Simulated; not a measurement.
**O2Ti (titanium dioxide) at MRCISD+Q(8,7)/6-31G (density fitting with def2-universal-jkfit, aug-cc-pVTZ-rifit for correlation, accuracy low)**

What is the energy difference between two shapes of O2Ti (titanium dioxide) at MRCISD+Q(8,7)/6-31G (density fitting with def2-universal-jkfit, aug-cc-pVTZ-rifit for correlation, accuracy low)? 

Program for the calculation: unnamed code.

## 1. The system as given

O2Ti has 3 atoms, charge 0, and is taken as a singlet. As SMILES, `[O]=[Ti]=[O]`. The shape is that of a PBE0-D4/def2-TZVP optimisation.

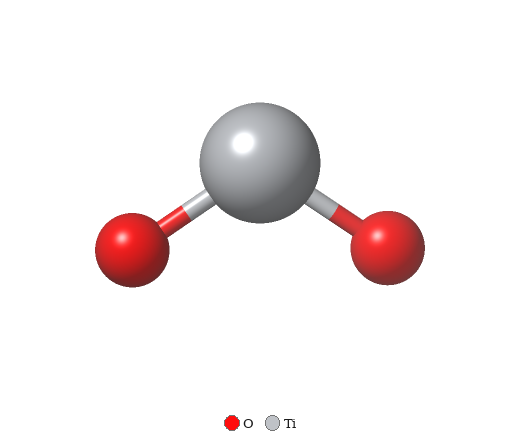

Viewed from a chosen angle; oxygen red, titanium light grey.

## 2. A single-point energy at MRCISD+Q(8,7)/6-31G (density fitting with def2-universal-jkfit, aug-cc-pVTZ-rifit for correlation, accuracy low)

run.yaml reads:

```yaml
crystal:
  periodic: [false, false, false]
  atoms:
    - {symbol: O, position_ang: [0.921000, 0.928800, 0.444600]}
    - {symbol: Ti, position_ang: [0.135000, -0.492000, 0.331600]}
    - {symbol: O, position_ang: [-1.056100, -0.436800, -0.776200]}
basis:
  gaussian:
    orbitals: 6-31G
    fitting: {mean_field: def2-universal-jkfit, correlation: aug-cc-pVTZ-rifit.json}
correlation:
  method: fic_mrcisd_q
  active_space: {window: {electrons: 8, orbitals: 7}}
  electrons: all
accuracy: low
output: {orbitals: {seedname: orbitals}}
hamiltonian: {pseudopotentials: {relativity: none}}
```

Run with:

```
dft run run.yaml --threads 1 --pin off --max-ram 2610MiB --events-out events.jsonl --progress --plain --runs-dir runs
```

The log of the run (excerpt; [...] marks lines left out):

```text
Warning: RAYON_NUM_THREADS=1 ignored (pool sized by the plan → 1); use --threads N
Functional definition: HF
  name "HF"
[...]
921 factors; integrals over basis functions are off by at most 8.0e-5 eV
[...]
mean field -27156.33633212 eV, -997.9769529795 hartree, gradient 1.4e-6 eV, S^2 0.000000; 0 other end points of the search recorded, 0 dependent functions left out
reference -27156.33633212 eV, -997.9769529795 hartree; 19, 19 occupied and 28, 28 virtual orbitals, 921 factors
state -27160.42729749 eV, -998.1272931839 hartree
contracted CI cycle   1: correlation 0.00000000 eV, 0.0000000000 hartree, residual 3.56e1 eV
contracted CI cycle   2: correlation -9.45364481 eV, -0.3474150390 hartree, residual 7.99e0 eV
contracted CI cycle   3: correlation -10.14673719 eV, -0.3728857141 hartree, residual 2.56e0 eV
contracted CI cycle   4: correlation -10.21776619 eV, -0.3754959817 hartree, residual 7.68e-1 eV
contracted CI cycle   5: correlation -10.22579797 eV, -0.3757911442 hartree, residual 2.80e-1 eV
contracted CI cycle   6: correlation -10.22676095 eV, -0.3758265331 hartree, residual 1.20e-1 eV
contracted CI cycle   7: correlation -10.22696469 eV, -0.3758340204 hartree, residual 5.81e-2 eV
contracted CI cycle   8: correlation -10.22700874 eV, -0.3758356391 hartree, residual 2.51e-2 eV
contracted CI cycle   9: correlation -10.22701661 eV, -0.3758359283 hartree, residual 1.12e-2 eV
contracted CI cycle  10: correlation -10.22701802 eV, -0.3758359802 hartree, residual 4.06e-3 eV
contracted CI cycle  11: correlation -10.22701820 eV, -0.3758359868 hartree, residual 1.41e-3 eV
state -27160.42729749 eV, -998.1272931839 hartree; corrected -27171.89509176 eV, -998.5487268502 hartree
Total energy: -27171.89509176 eV, -998.5487268502 hartree
```

Wall time 7.8 s (1 thread of Arm Neoverse V2, shared host); peak memory 0.21 GiB.

## 3. The distorted shape

run.yaml: that of step 2 with these lines changed.

```diff
@@ -3,5 +3,5 @@
   atoms:
-    - {symbol: O, position_ang: [0.921000, 0.928800, 0.444600]}
-    - {symbol: Ti, position_ang: [0.135000, -0.492000, 0.331600]}
-    - {symbol: O, position_ang: [-1.056100, -0.436800, -0.776200]}
+    - {symbol: O, position_ang: [0.971419, 0.976179, 0.443217]}
+    - {symbol: Ti, position_ang: [0.096307, -0.478003, 0.249789]}
+    - {symbol: O, position_ang: [-1.068919, -0.477112, -0.745124]}
 basis:
```

Run with:

```
dft run run.yaml --threads 1 --pin off --max-ram 2610MiB --events-out events.jsonl --progress --plain --runs-dir runs
```

The log of the run:

```text
Warning: RAYON_NUM_THREADS=1 ignored (pool sized by the plan → 1); use --threads N
[... 40 lines left out ...]
Total energy: -27171.43081800 eV, -998.5316651043 hartree
```

Wall time 20 s (1 thread of Arm Neoverse V2, shared host); peak memory 0.26 GiB.

## 4. Summary of results

Level: MRCISD+Q(8,7)/6-31G (density fitting with def2-universal-jkfit, aug-cc-pVTZ-rifit for correlation, accuracy low).

| quantity | value |
| --- | --- |
| first shape: total energy | -998.54873 Eh |
| distorted shape: total energy | -998.53167 Eh |
| energy change with the atoms displaced | 0.464 eV |

In words: With the atoms displaced the energy rises by 0.46 eV (10.7 kcal/mol). The first shape isn't relaxed at this level, so the change isn't measured from a minimum. The accuracy setting (first shape) is loose, so the last digits carry no meaning. The accuracy setting (distorted shape) is loose, so the last digits carry no meaning.
